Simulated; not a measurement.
# Run report: ZrSe2, single-point calculation

- system: ZrSe2 (slab, 6 atoms in the cell)
- method: DFT PBE+D3(BJ), scalar-relativistic, plane waves, PAW, PAW set soft_1, no spin polarisation

Figures and captions count atoms from 1; the log counts them from 0 in places.

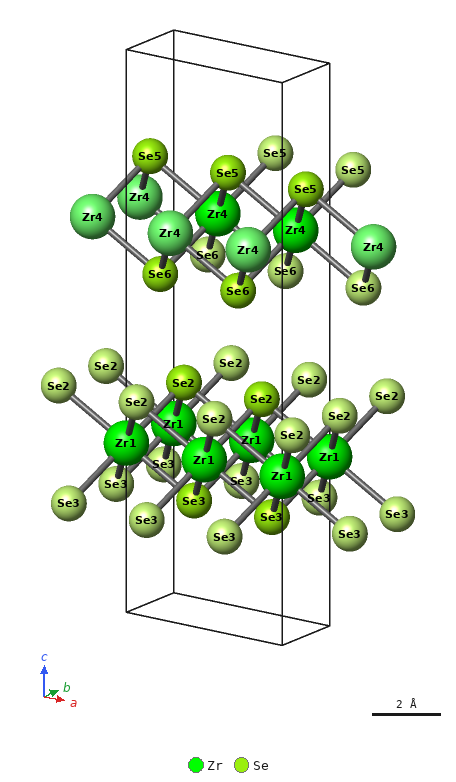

The structure as given in the input (ball-and-stick view of the 2 × 1 repeat of the cell, with the vacuum cut short, seen slightly off an axis; neighbours outside the cell are drawn fainter; atoms are numbered from 1 in the order of the input). An atom can appear more than once, as a periodic image. Near neighbours in the periodic cell (some may lie outside the picture): Zr has 6 Se at 2.69 Å; Se has 3 Zr at 2.69 Å.

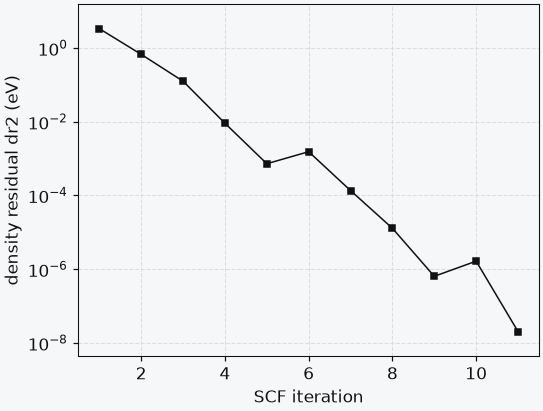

Convergence of the self-consistent field: density residual dr2 against the SCF iteration. The residual falls unevenly and jumps up by a factor of two or more 2 times on the way down.

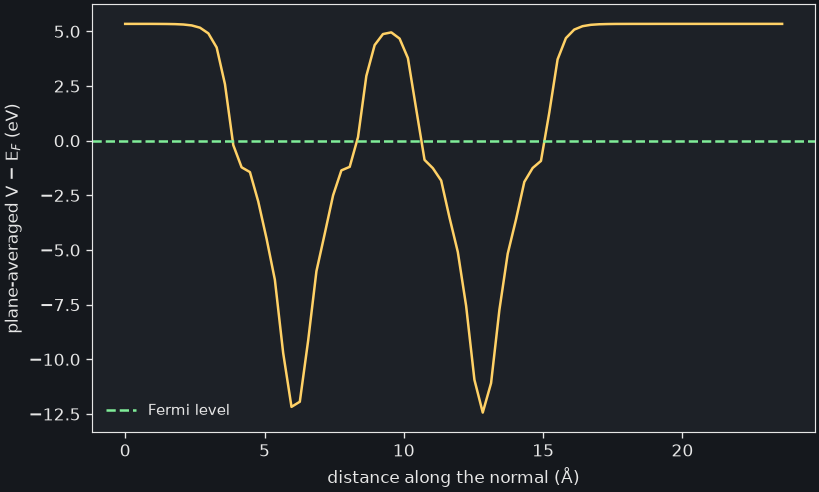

Plane average of the electrostatic potential energy of an electron across the cell, from the Fermi level. The vacuum level lies 5.34 eV above the Fermi level.

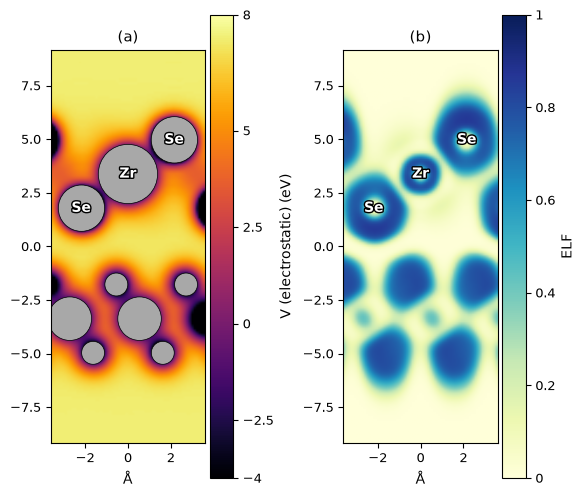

(a) electrostatic potential (local pseudopotential plus Hartree) felt by an electron; (b) electron localisation function on the (110) plane of the calculation cell, a cut from vacuum to vacuum. Grey discs, where drawn, cover atomic cores. Zr–Se (2.69 Å): the ELF is about 0.45 at the midpoint. The strong features right at Zr lie inside the PAW spheres (semicore, d or f shells) and say nothing about bonding. In a PAW calculation such maps are meaningful between the atoms, not at the nuclei.

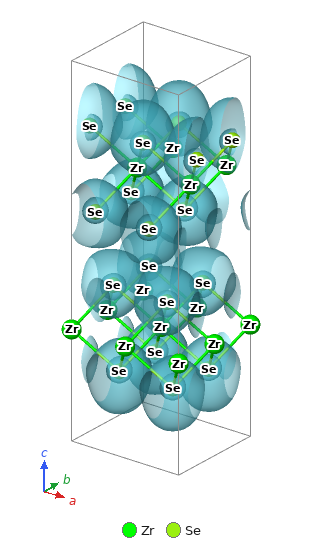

Isosurface of the ELF at 0.6 (cyan), seen slightly off an axis. Only the valence region is drawn (cores and ρ < 0.01 e/Å³ removed). Sticks mark near contacts. Profiles from the grid: Zr–Se (2.69 Å): the ELF is about 0.45 at the midpoint.

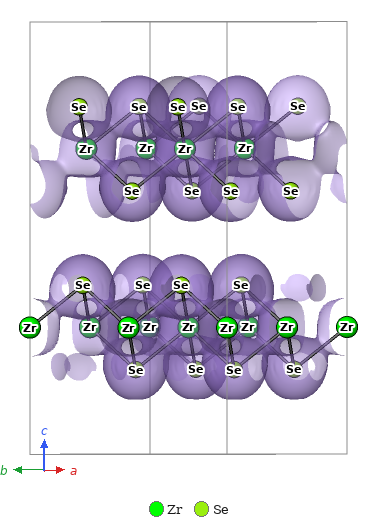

Isosurface of the valence pseudo-density at 0.3 e/Å³ (purple), seen at an oblique angle. Sticks mark near contacts. At this value the density is joined into sheets; it holds about 85 % of the electrons treated as valence (semicore included). On the grid the lowest density along these lines, outside the cores, is 0.38 e/Å³ (Zr–Se, 2.69 Å).

The input that produced these results follows, with the program's output.

### Input file
```yaml
crystal:
  lattice:
    - [3.7546337894, 0.0, 0.0]
    - [-1.8773168947, 3.2516082435, 0.0]
    - [0.0, 0.0, 23.8752118018]
  atoms:
    - { symbol: Zr, position: [0.0, 0.0, 0.2552355556] }
    - { symbol: Se, position: [0.3333333333, 0.6666666667, 0.321991108] }
    - { symbol: Se, position: [0.6666666667, 0.3333333333, 0.1884800033] }
    - { symbol: Zr, position: [-0.3333333333, 0.8333333333, 0.5378552851] }
    - { symbol: Se, position: [0.0, 1.5, 0.6046108375] }
    - { symbol: Se, position: [0.3333333333, 1.1666666667, 0.4710997328] }
basis:
  ecutwfc: 420
kpoints:
  mp_grid: { grid: [9, 9, 1] }
hamiltonian:
  xc: pbe
  pseudopotentials: { kind: paw, paw: { folder: soft_1 } }
  dispersion: d3bj
scf:
  occupations: { method: gaussian, width: 0.05 }
output:
  forces: true
  eigenvalues: true
  write_density: true
  write_potential: true
  elf: true
  volumetric_format: npy
efield:
  axis: 3
  dipole_correction: true
  ramp_width: 0.04
```

Command:
```bash
dft run input.yaml --threads 1 --pin off --max-ram 3072MiB --backend cpu --events-out ev --progress --plain --runs-dir out
```

### Log
```
Engine: dft, aarch64-unknown-linux-gnu
Pseudopotentials: kind: paw
Pseudopotential: Zr, paw, valence charge 12, recommended cutoff 420 eV (normal), [file]
Pseudopotential: Se, paw, valence charge 16, recommended cutoff 420 eV (normal), [file]
Functional definition: PBE
  parameter kappa = 0.804
  parameter beta = 0.06672455060314922
  exchange = pbe_x(kappa = kappa, mu = beta*pi^2/3)
  correlation = pbe_c(beta = beta)
Crystal: 6 atoms, lattice volume = 291.483 Å³
Basis set: ecut = 420 eV, 5719 PW (Γ), exchange–correlation on 54×54×320 points (8 copies of the dense FFT grid, shifted against one another)
Bands: 53, of which v1, the nominal top of the filled ones, is band 44 counted from 1 (43 counted from 0)
Symmetry: 2 space group operations
k-points: 25 of 81 (time reversal used)
Non-local potential: Zr, projectors of the file, l = 0: 3, l = 1: 2, l = 2: 2, l = 3: 1
Non-local potential: Se, projectors of the file, l = 0: 2, l = 1: 2, l = 2: 3, l = 3: 1
PAW form: soft (Blöchl's): semilocal exchange-correlation on the pseudo side does not see the compensation charge
PAW one-centre angular grid: Zr, 590 points (default); XC on 64 Gauss nodes
PAW one-centre angular grid: Se, 590 points (default); XC on 64 Gauss nodes
Initial density: superposition of atomic densities (neutral atoms: chi_scale 0, normalization atom)
Initial wavefunctions: pseudopotential atomic-orbital guess
Functional: x = pbe(κ = 0.804, μ = 0.2195149727645171), c = pbe(β = 0.06672455060314922)
SCF iter   1: F=—  HF=-30254.997786 eV  |F-HF|=—  |Δ(HF+E_count)|=         —  Δρ=2.74e-2  dr2=3.33e0  ethr=3.10e-3  p=0.000 e·Å  D=3.95e-7 V/Å  ΔV_dip=-0.00 eV  dr2_dipole=9.53e-9  V_vac-E_F(+/−)=6.56/6.56 eV  ⟨swp⟩=7.3  Hψ=5065  notcnv=0  defer=2
efield: sawtooth ramp at fractional position 0.8765 (placed from the atoms, in the widest stretch of the axis that holds none; the zero of the levels goes with the place), width 0.0400; the density the first Hamiltonian is built on has a dipole p = 0.000 e·Å; the dipole correction subtracts the counter field D = 3.95e-7 V/Å, which shifts the + side's vacuum level by -0.00 eV against the − side's; the planar-averaged density in the ramp window peaks in size at 1.1e-6 e/Å³
preconditioner: auto → Resta (q_TF=auto, 2.235 Å⁻¹)  ε∞=3.3  [insulator: Δε(μ)=0.898 eV  Ē_g=8.174 eV  σ=0.050 eV  W_gap=1.00  n_scr=70 (ndim 8)  ℏωp=12.3 eV  f_vac=0.457  D(μ)=0.00/eV (n_scr^D=0)  ε∞_Penn≈3.3  vacuum switching on, ρ_ref=4.8e-3 e/Å³]
SCF iter   2: F=—  HF=-30254.184495 eV  |F-HF|=—  |Δ(HF+E_count)|=   8.13e-1  Δρ=1.21e-2  dr2=6.69e-1  ethr=3.10e-3  p=-0.000 e·Å  D=-2.84e-5 V/Å  ΔV_dip=0.00 eV  dr2_dipole=5.75e-8  V_vac-E_F(+/−)=6.19/6.19 eV  ⟨swp⟩=3.0  Hψ=2129  notcnv=0  defer=71
SCF iter   3: F=—  HF=-30254.082770 eV  |F-HF|=—  |Δ(HF+E_count)|=   1.02e-1  Δρ=6.18e-3  dr2=1.25e-1  ethr=7.61e-4  p=0.000 e·Å  D=1.42e-5 V/Å  ΔV_dip=-0.00 eV  dr2_dipole=5.70e-8  V_vac-E_F(+/−)=5.69/5.69 eV  ⟨swp⟩=2.2  Hψ=1768  notcnv=0  defer=71
SCF iter   4: F=—  HF=-30254.074278 eV  |F-HF|=—  |Δ(HF+E_count)|=   8.49e-3  Δρ=1.69e-3  dr2=9.04e-3  ethr=1.42e-4  p=-0.000 e·Å  D=-4.19e-5 V/Å  ΔV_dip=0.00 eV  dr2_dipole=1.58e-7  V_vac-E_F(+/−)=5.49/5.49 eV  ⟨swp⟩=2.3  Hψ=1822  notcnv=0  defer=71
SCF iter   5: F=—  HF=-30254.076861 eV  |F-HF|=—  |Δ(HF+E_count)|=   2.58e-3  Δρ=3.67e-4  dr2=7.22e-4  ethr=1.03e-5  p=0.000 e·Å  D=1.13e-4 V/Å  ΔV_dip=-0.00 eV  dr2_dipole=1.56e-6  V_vac-E_F(+/−)=5.38/5.38 eV  ⟨swp⟩=2.0  Hψ=1606  notcnv=0  defer=71
SCF iter   6: F=—  HF=-30254.077205 eV  |F-HF|=—  |Δ(HF+E_count)|=   3.43e-4  Δρ=2.27e-4  dr2=1.53e-3  ethr=8.21e-7  p=-0.001 e·Å  D=-3.60e-4 V/Å  ΔV_dip=0.01 eV  dr2_dipole=1.46e-5  V_vac-E_F(+/−)=5.35/5.34 eV  ⟨swp⟩=2.2  Hψ=2339  notcnv=0  defer=71
SCF iter   7: F=—  HF=-30254.077087 eV  |F-HF|=—  |Δ(HF+E_count)|=   1.18e-4  Δρ=1.08e-4  dr2=1.35e-4  ethr=8.21e-7  p=0.000 e·Å  D=8.57e-5 V/Å  ΔV_dip=-0.00 eV  dr2_dipole=8.42e-7  V_vac-E_F(+/−)=5.35/5.35 eV  ⟨swp⟩=2.0  Hψ=1528  notcnv=0  defer=71
SCF iter   8: F=—  HF=-30254.077068 eV  |F-HF|=—  |Δ(HF+E_count)|=   1.89e-5  Δρ=4.31e-5  dr2=1.28e-5  ethr=1.54e-7  p=-0.000 e·Å  D=-1.71e-5 V/Å  ΔV_dip=0.00 eV  dr2_dipole=3.80e-8  V_vac-E_F(+/−)=5.35/5.35 eV  ⟨swp⟩=2.7  Hψ=2240  notcnv=0  defer=71
SCF iter   9: F=—  HF=-30254.077138 eV  |F-HF|=—  |Δ(HF+E_count)|=   6.95e-5  Δρ=1.01e-5  dr2=6.37e-7  ethr=1.45e-8  p=0.000 e·Å  D=3.90e-5 V/Å  ΔV_dip=-0.00 eV  dr2_dipole=1.68e-7  V_vac-E_F(+/−)=5.34/5.34 eV  ⟨swp⟩=2.1  Hψ=1807  notcnv=0  defer=71
SCF iter  10: F=—  HF=-30254.077138 eV  |F-HF|=—  |Δ(HF+E_count)|=   4.03e-7  Δρ=8.42e-6  dr2=1.64e-6  ethr=1.14e-10  p=-0.000 e·Å  D=-9.45e-5 V/Å  ΔV_dip=0.00 eV  dr2_dipole=9.79e-7  V_vac-E_F(+/−)=5.35/5.34 eV  ⟨swp⟩=19.2  Hψ=12125  notcnv=0
SCF iter  11: F=-30254.077138 eV  HF=-30254.077138 eV  |F-HF|=1.12e-8  |Δ(HF+E_count)|=   2.15e-7  Δρ=1.91e-6  dr2=2.02e-8  ethr=1.14e-10  p=-0.000 e·Å  D=-3.31e-6 V/Å  ΔV_dip=0.00 eV  dr2_dipole=1.23e-9  V_vac-E_F(+/−)=5.34/5.34 eV  ⟨swp⟩=9.2  Hψ=9516  notcnv=0
SCF 1 converged in 11 iterations: F = -30254.077138 eV  dr2 = 2.02e-8
  greatest PAW one-centre occupation: 1.000 electrons in one spin orbital (limit 2), on the Se atom at site 1 (counted from 0), in its partial waves of l = 2
SCF converged after 11 iterations
Free energy (F): -30254.077138 eV
Harris-Foulkes:  -30254.077138 eV  (|F-HF|=1.12e-8)
Internal energy: -30254.077138 eV  (E = F + TS)
E sigma→0 (E₀):  -30254.077138 eV
Entropy (-TS):   -0.000000 eV (-0.000 meV/atom)
Fermi energy:    2.056126 eV
Dipole field:    D = 0.000036 V/Å  (p = 0.000058 e·Å, saw-weighted, corrected)
Work function:   Φ+ = 5.3434 eV   Φ− = 5.3443 eV
Levels:          The Fermi level and band energies are counted from a zero that moves with the ramp; work functions are not
--- Per-component energies (eV) ---
  E_band       = -2394.367776
  E_kinetic    = 1074.556332
  E_local      = -63433.283460  (includes V_loc(G=0)·N_el)
  E_nonlocal   = -1272.360805
  E_hartree    = 31452.690455
  E_xc         = -651.745834
  E_vxc        = -729.400124  (∫ρ·V_xc dr)
  E_paw        = -14446.612356  (= ΣΔE_a)
  E_vpaw       = -939.251246  (= ΣTr[D̂ρ^β])
  E_aug_tail   = -0.001557  (compensation charges beyond the density's cutoff)
  E_efield     = 0.000000  (sawtooth field / dipole correction)
  E_vefield    = 0.000000  (∫n·V_field dr)
  E_ewald      = 17024.561110
  E_disp       = -1.881023  (pairwise vdW)
  E_smearing   = -0.000000  (= −TS)
  E_closure    = 0.000000  (closes the sum)
  Σ components = -30254.077138   (vs F -30254.077138, Δ=0.00e0)
--- Forces (eV/Å), atoms counted from 1 ---
  atom   1  Zr    -0.00128220    -0.00074028     0.04566435
  atom   2  Se    -0.00384684    -0.00222097     0.07301830
  atom   3  Se    -0.00081011    -0.00046772     0.00719477
  atom   4  Zr     0.00128194     0.00074013    -0.04562476
  atom   5  Se     0.00081037     0.00046787    -0.00723619
  atom   6  Se     0.00384690     0.00222101    -0.07303931
  max |Σ_I F_I| component: 2.28e-5 eV/Å
--- Band table (eV; the first three rows and the last of 25) ---
  k-point 0: bands = ["-47.5676", "-47.5676", "-45.0083", "-45.0082", "-45.0080", "-45.0080", "-45.0023", "-45.0022", "-45.0008", "-45.0008", "-45.0007", "-45.0007", "-44.9917", "-44.9916", "-44.9916", "-44.9915", "-44.9850", "-44.9849", "-44.9849", "-44.9848", "-44.9844", "-44.9843", "-25.6128", "-25.6127", "-25.4977", "-25.4976", "-25.4971", "-25.4970", "-11.2032", "-11.1432", "-10.3289", "-10.2462", "-2.4773", "-2.1410", "-0.6441", "-0.6373", "-0.6308", "-0.6243", "0.3075", "0.9946", "1.8356", "1.8598", "1.8822", "1.9045", "2.9756", "2.9757", "2.9758", "2.9759", "3.4158", "3.6342", "6.2840", "6.3262", "6.3663"]
  k-point 1: bands = ["-47.5663", "-47.5662", "-45.0082", "-45.0081", "-45.0080", "-45.0080", "-45.0022", "-45.0022", "-45.0008", "-45.0008", "-45.0007", "-45.0006", "-44.9916", "-44.9915", "-44.9915", "-44.9914", "-44.9850", "-44.9849", "-44.9848", "-44.9848", "-44.9843", "-44.9842", "-25.6071", "-25.6071", "-25.5211", "-25.5211", "-25.5026", "-25.5026", "-11.0920", "-11.0332", "-10.3190", "-10.2422", "-2.3173", "-1.9933", "-1.0403", "-0.9327", "-0.5767", "-0.5766", "0.6921", "0.9019", "0.9631", "1.2133", "1.4651", "1.4655", "3.0061", "3.0356", "3.4212", "3.4213", "3.6780", "3.9428", "5.7155", "5.7569", "6.2684"]
  k-point 2: bands = ["-47.5629", "-47.5629", "-45.0081", "-45.0080", "-45.0077", "-45.0077", "-45.0021", "-45.0021", "-45.0008", "-45.0008", "-45.0005", "-45.0005", "-44.9915", "-44.9914", "-44.9911", "-44.9910", "-44.9850", "-44.9849", "-44.9847", "-44.9846", "-44.9842", "-44.9841", "-25.5940", "-25.5939", "-25.5797", "-25.5796", "-25.5156", "-25.5155", "-10.8000", "-10.7462", "-10.2880", "-10.2274", "-1.9338", "-1.6831", "-1.4816", "-1.3025", "-0.4830", "-0.4817", "-0.4646", "-0.4131", "0.9385", "0.9722", "0.9934", "1.1723", "2.7092", "2.7873", "3.9929", "3.9937", "4.0962", "4.3553", "5.3849", "5.6831", "6.2408"]
  k-point 24: bands = ["-47.5558", "-47.5558", "-45.0082", "-45.0081", "-45.0069", "-45.0069", "-45.0020", "-45.0019", "-45.0006", "-45.0006", "-45.0003", "-45.0002", "-44.9914", "-44.9913", "-44.9902", "-44.9901", "-44.9849", "-44.9849", "-44.9845", "-44.9844", "-44.9839", "-44.9838", "-25.6898", "-25.6898", "-25.5621", "-25.5621", "-25.5557", "-25.5557", "-10.3278", "-10.2788", "-10.0095", "-9.9609", "-2.6037", "-2.5442", "-1.4955", "-1.4124", "-0.9090", "-0.6627", "-0.6117", "-0.5410", "0.1524", "0.2129", "0.2437", "0.3863", "2.7083", "2.7419", "4.4760", "4.5110", "4.7766", "4.7797", "6.1653", "6.2461", "7.0270"]
```

### Key numbers

```json
{"quantity": "outcome", "value": "converged"}
{"quantity": "electrons treated", "value": "88"}
{"quantity": "free energy", "value": "−30254.0771 eV"}
{"quantity": "work function, top face", "value": "5.34 eV"}
{"quantity": "work function, bottom face", "value": "5.34 eV"}
{"quantity": "Fermi energy", "value": "2.056 eV"}
{"quantity": "gap on the k-point mesh", "value": "0.31 eV"}
{"quantity": "work function (upper face)", "value": "5.34 eV"}
{"quantity": "largest force (length of the vector)", "value": "0.073 eV/Å"}
{"quantity": "hardware", "value": "1 thread of Arm Neoverse V1, 24 GiB of memory available, shared host"}
{"quantity": "wall time", "value": "64 s"}
{"quantity": "peak memory", "value": "0.58 GiB"}
```
